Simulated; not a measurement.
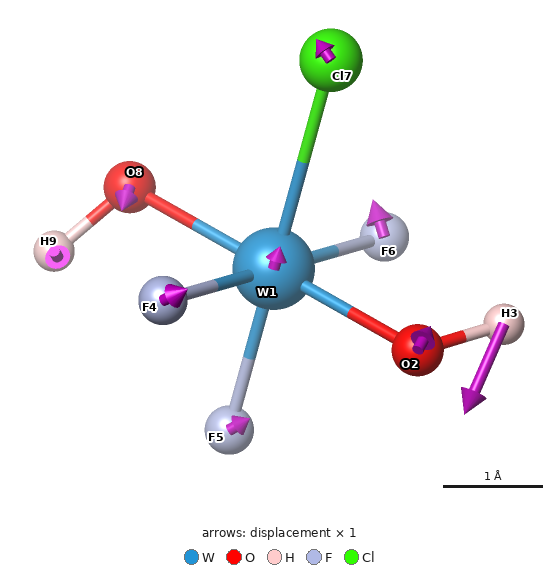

This is a relaxation of WH2O2ClF3. The starting structure is drawn; purple arrows show the displacements, at their true length. The two geometries are superimposed by the best rigid fit.

The picture is a ball-and-stick view, seen at a tilt.

The run prepares the start of a later molecular dynamics calculation, from a guessed geometry.

Computed with RKS B3LYP-D4/def2-SVP.

The input:
```yaml
crystal:
  periodic: [false, false, false]
  atoms:
    - { symbol: W, position_ang: [0.0, 0.0, 0.0] }
    - { symbol: O, position_ang: [0.0, 0.0, 1.94] }
    - { symbol: H, position_ang: [-0.9095, -0.2814, 2.2771] }
    - { symbol: F, position_ang: [1.85, 0.0, 0.0] }
    - { symbol: F, position_ang: [0.0, 1.85, 0.0] }
    - { symbol: F, position_ang: [-1.85, 0.0, 0.0] }
    - { symbol: Cl, position_ang: [0.0, -2.39, 0.0] }
    - { symbol: O, position_ang: [0.0, 0.0, -1.94] }
    - { symbol: H, position_ang: [0.5278, 0.7924, -2.2771] }
basis:
  gaussian: { orbitals: def2-SVP }
hamiltonian:
  xc: b3lyp
  dispersion: d4
relax:
  f_tol: 0.02
  max_steps: 40
```

Launched with:
```bash
dft run input.yaml --threads 4 --pin off --max-ram 5120MiB --backend cpu --events-out ev --progress --plain --runs-dir out
```

Atoms of which element are displaced furthest, and by how much?

Hydrogen: up to 1.02 Å, against 0.41 Å for fluorine.

Describe the change and its energy.

Over 11 accepted moves (12 points after the start) the energy falls by 15.5 kcal/mol. The largest force component goes from 2.3 to 0.0065 eV/Å. The line search rejected the trial step at point 8 of the run, counted from 0. The largest move after the best rigid fit is that of H3, 1.02 Å. Largest moves by element: H 1.02 Å, F 0.41 Å, O 0.36 Å, Cl 0.27 Å, W 0.25 Å. Some distances before and after: W1–Cl7 2.390 → 2.297 Å, W1–O2 1.940 → 1.866 Å, W1–F5 1.850 → 1.910 Å, O2–H3 1.010 → 0.968 Å. Among the angles between lasting bonds that change: W1–O8–H9 109.5° → 132.4°, O2–W1–O8 180.0° → 164.6°, O2–W1–Cl7 90.0° → 97.7°.

The B3LYP-D4/def2-SVP relaxation behind this (9 atoms in its input) took 46 s of wall time on 4 threads of Arm Neoverse V1, with a peak memory of 0.36 GiB. The host was shared, and the program was a development build.
